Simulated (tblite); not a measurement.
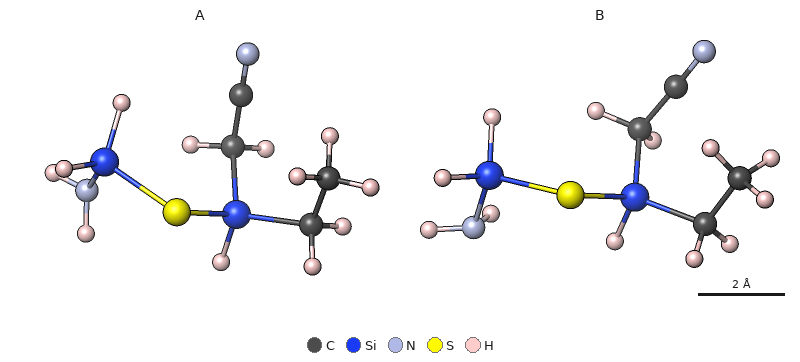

Two geometries of C₄H₁₂N₂SSi₂, drawn at one scale. One is the start of a relaxation, the other its converged end. The picture is a ball-and-stick view, seen at a tilt.

Theory: GFN2-xTB geometry optimisation, gas phase in tblite. 

> Which of the two is the end point?

Structure A is the relaxed one. An H atom moves most after the best rigid fit: 1.54 Å. Largest moves by element: H 1.54 Å, N 1.31 Å, C 0.85 Å, Si 0.50 Å, S 0.43 Å. Some distances before and after: C–Si 1.851 → 1.924 Å, N–Si 1.781 → 1.724 Å, H–N 1.062 → 1.009 Å, C–H 1.126 → 1.088 Å. Among the angles between lasting bonds that change: N–Si–H 107.1° → 118.6°, Si–N–H 107.1° → 118.1°, Si–N–H 109.4° → 118.3°. Among other motions, groups turn about S–Si by about 30°, C–C by about 30°, C–Si by about 30°. The energy falls by 75.2 kJ/mol in 212 geometry steps. Cost: 4 s on 1 thread of Arm Neoverse N1 (shared host).
